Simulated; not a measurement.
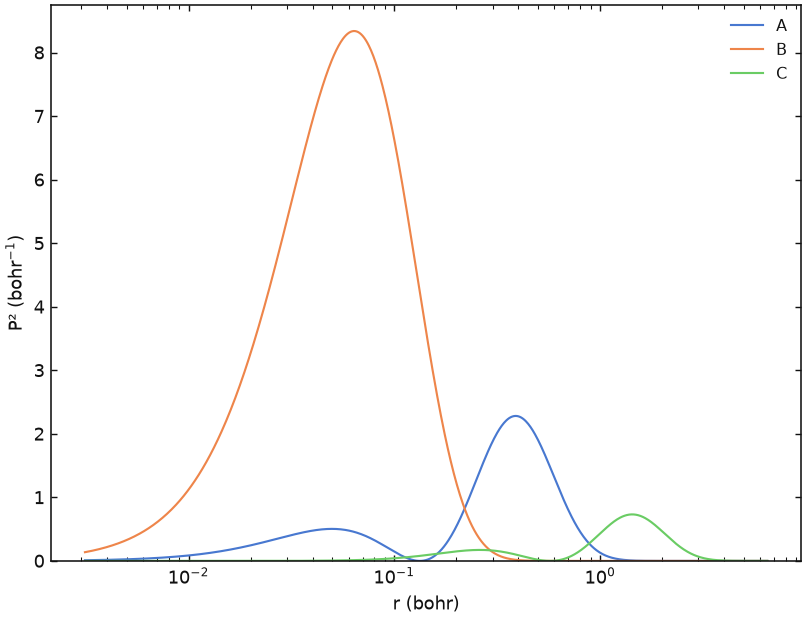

The S³⁺ ion in the configuration [Ne] 3p3 (high spin). All numbers are computed, not measured: non-relativistic Kohn-Sham, r2SCAN, spin-polarised, spherical densities, point nucleus (the in-house radial solver).

The plot shows the radial probability densities P² of 1s up, 3p up and 2s up.

### Which curve belongs to which orbital?

A is 2s up; B is 1s up; C is 3p up. 1s up: outer maximum at 0.0637 bohr, ⟨r⟩ = 0.0973 bohr, 0 nodes, eigenvalue −2456 eV; 2s up: outer maximum at 0.389 bohr, ⟨r⟩ = 0.478 bohr, 1 node, eigenvalue −259.0 eV; 3p up: outer maximum at 1.43 bohr, ⟨r⟩ = 1.64 bohr, 1 node, eigenvalue −43.3 eV.

Cost: the run behind this took 0.1 s of wall time on one thread (processor not recorded).
